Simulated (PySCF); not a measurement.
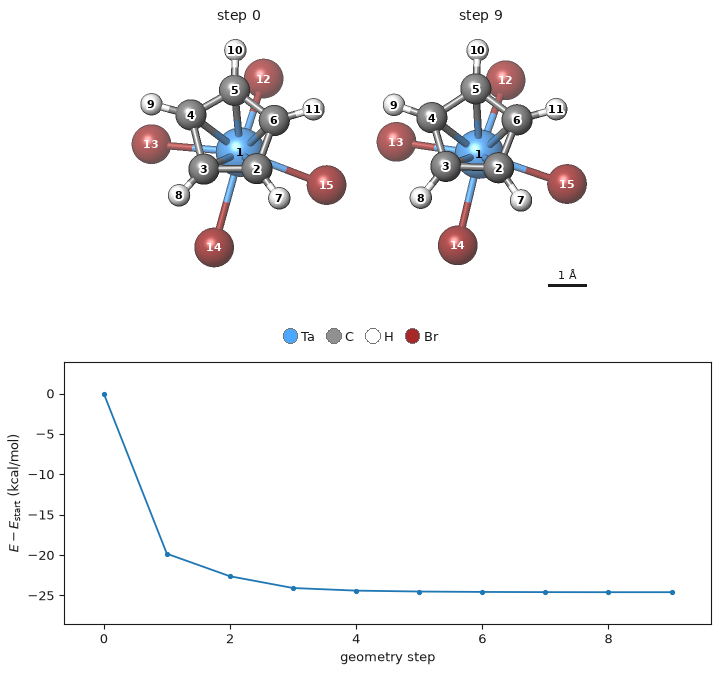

First and last geometry of a relaxation of C5H5Br4Ta, with the history of the run. Style: ball-and-stick. Shown face on.

The start comes from GFN1-xTB. Its atoms were then displaced at random by about 0.03 Å.

Theory: PBE0-D3(BJ)/def2-SVP geometry optimisation, gas phase (PySCF). 

> What do the curves and the structures tell?

It converged. Over 9 geometry steps the energy falls by 24.6 kcal/mol. The atom that moves furthest after the best rigid fit is C4 (0.11 Å). By element the largest moves are C 0.11 Å, Br 0.11 Å, H 0.10 Å, Ta 0.09 Å. Among the contacts that change: Ta1–Br13 2.670 → 2.522 Å, C3–C4 1.556 → 1.417 Å, Ta1–Br14 2.657 → 2.523 Å, Ta1–C5 2.325 → 2.434 Å. Among the angles between lasting bonds that change: Ta1–C4–H9 129.0° → 119.0°, Ta1–C3–H8 127.3° → 117.8°, C5–C4–H9 135.2° → 126.0°. Cost: 3.9 min on 2 threads of AMD EPYC 9R45 96-Core Processor, on a shared host.
